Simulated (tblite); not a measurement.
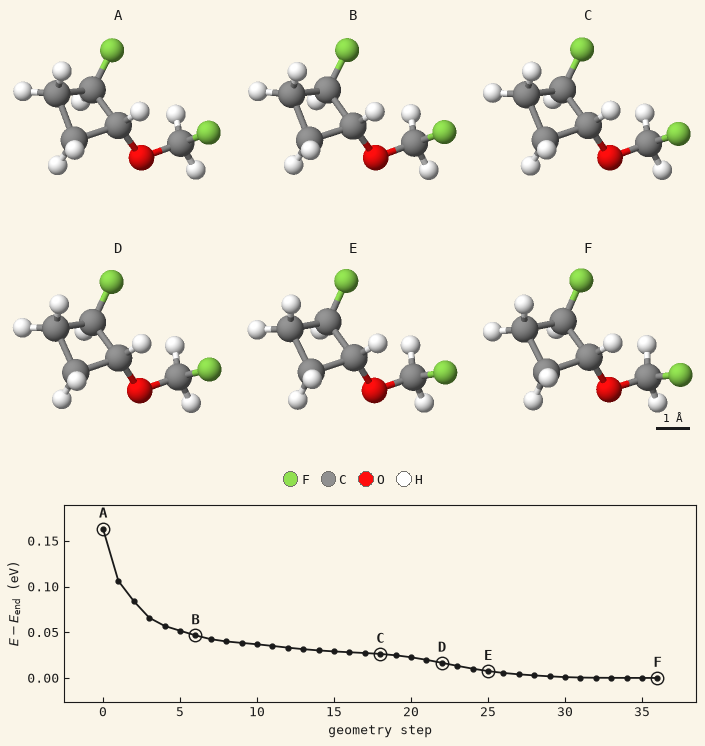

Frames of a relaxation of C5H8F2O, marked on the history of the run. The picture is a ball-and-stick view, seen at a tilt.

These are results of GFN2-xTB geometry optimisation, gas phase (tblite 0.8.0), not measurements. 

**Describe the path.**

Over 36 geometry steps the energy falls by 0.163 eV. The largest move after the best rigid fit is that of an H atom, 0.31 Å. Largest moves by element: H 0.31 Å, F 0.29 Å, C 0.14 Å, O 0.08 Å. Some distances before and after: C–O 1.406 → 1.368 Å, C–O 1.445 → 1.414 Å, C–C 1.550 → 1.532 Å, C–H 1.109 → 1.095 Å. Bond angles that change, for instance: F–C–O 107.4° → 111.1°, F–C–H 110.6° → 107.2°, F–C–H 108.8° → 105.8°. The run took 0.32 s on 1 thread of Arm Neoverse N1, on a shared host. From step 0 to 6: an H atom moves most (0.07 Å), energy −0.117 eV. From step 6 to 18: H atoms move most (0.07 Å), energy −0.020 eV. From step 18 to 22: an F atom moves most (0.09 Å), energy −0.010 eV. From step 22 to 25: F and H atoms move most (0.10 Å), energy −0.009 eV. From step 25 to 36: an H atom moves most (0.08 Å), energy −0.008 eV.

```json
{"step": "0", "E − E(0), eV": "0.0000"}
{"step": "1", "E − E(0), eV": "-0.0572"}
{"step": "2", "E − E(0), eV": "-0.0793"}
{"step": "3", "E − E(0), eV": "-0.0975"}
{"step": "4", "E − E(0), eV": "-0.1064"}
{"step": "5", "E − E(0), eV": "-0.1117"}
{"step": "6", "E − E(0), eV": "-0.1168"}
{"step": "7", "E − E(0), eV": "-0.1210"}
{"step": "8", "E − E(0), eV": "-0.1234"}
{"step": "9", "E − E(0), eV": "-0.1250"}
{"step": "10", "E − E(0), eV": "-0.1265"}
{"step": "11", "E − E(0), eV": "-0.1283"}
{"step": "13", "E − E(0), eV": "-0.1319"}
{"step": "14", "E − E(0), eV": "-0.1333"}
{"step": "15", "E − E(0), eV": "-0.1344"}
{"step": "17", "E − E(0), eV": "-0.1361"}
{"step": "18", "E − E(0), eV": "-0.1371"}
{"step": "20", "E − E(0), eV": "-0.1407"}
{"step": "21", "E − E(0), eV": "-0.1436"}
{"step": "22", "E − E(0), eV": "-0.1468"}
{"step": "24", "E − E(0), eV": "-0.1532"}
{"step": "25", "E − E(0), eV": "-0.1559"}
{"step": "26", "E − E(0), eV": "-0.1579"}
{"step": "28", "E − E(0), eV": "-0.1606"}
{"step": "29", "E − E(0), eV": "-0.1616"}
{"step": "31", "E − E(0), eV": "-0.1630"}
{"step": "32", "E − E(0), eV": "-0.1632"}
{"step": "33", "E − E(0), eV": "-0.1633"}
{"step": "35", "E − E(0), eV": "-0.1634"}
{"step": "36", "E − E(0), eV": "-0.1634"}
```
